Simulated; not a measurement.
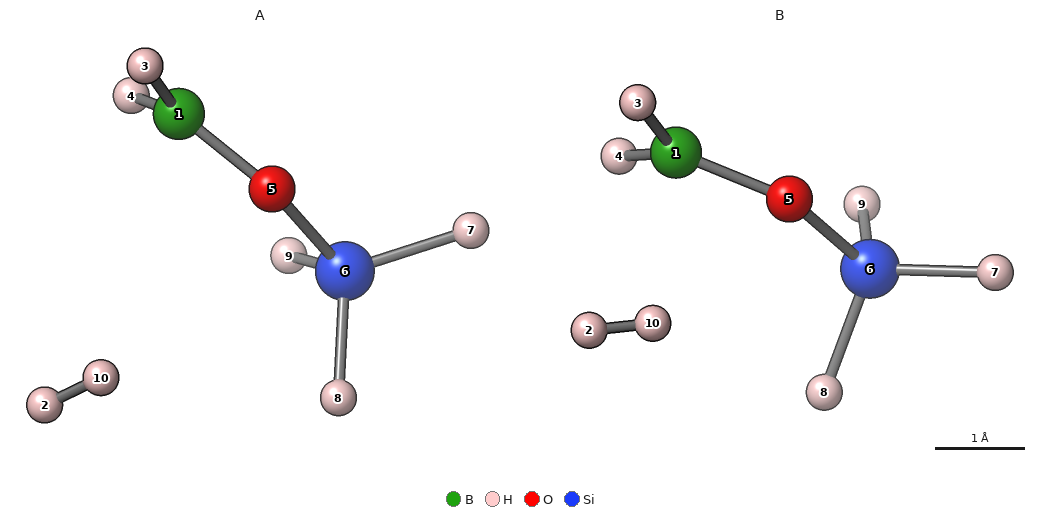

Two geometries of BSiH$_{7}$O, drawn at one scale. One is the start of a relaxation, the other its converged end. The picture is a ball-and-stick view, seen at a tilt.

These are results of an electronic-structure code, RKS PBE0-D4/def2-SVP, not measurements. Settings: no spin polarisation; force threshold 0.03 eV/Å; at most 50 steps.

Which of the two is the end point?

Answer. Structure A is the relaxed one. The run was meant to prepare an end point of a later path (reaction) calculation, from a guessed geometry; whether the relaxed structure still is that end point isn't judged here. After 21 accepted moves (24 points after the start) the energy has fallen by 18.9 kJ/mol. Largest force component: 1.5 eV/Å at the start, 0.02 eV/Å at the end. The line search rejected the trial steps at points 3, 11, 22 of the run, counted from 0. The forces were under the threshold at step 17 (counted from 0), but the run went on from there. The largest move after the best rigid fit is that of H2, 0.98 Å. By element the largest moves are H 0.98 Å, B 0.51 Å, O 0.13 Å, Si 0.11 Å. Among the contacts that change: H2–H10 0.720 → 0.762 Å, B1–O5 1.380 → 1.347 Å. Among the angles between lasting bonds that change: B1–O5–Si6 130.2° → 132.7°. Among other motions, groups turn about O5–Si6 by about 45°.

Time and hardware: the PBE0-D4/def2-SVP relaxation behind this (10 atoms in its input) took 37 s of wall time on 2 threads of Arm Neoverse V1, with a peak memory of 0.15 GiB. Launch command: `dft run input.yaml --threads 2 --pin off --max-ram 3072MiB --backend cpu --events-out ev --progress --plain --runs-dir out`. The host was shared with other jobs. The program was a development build.
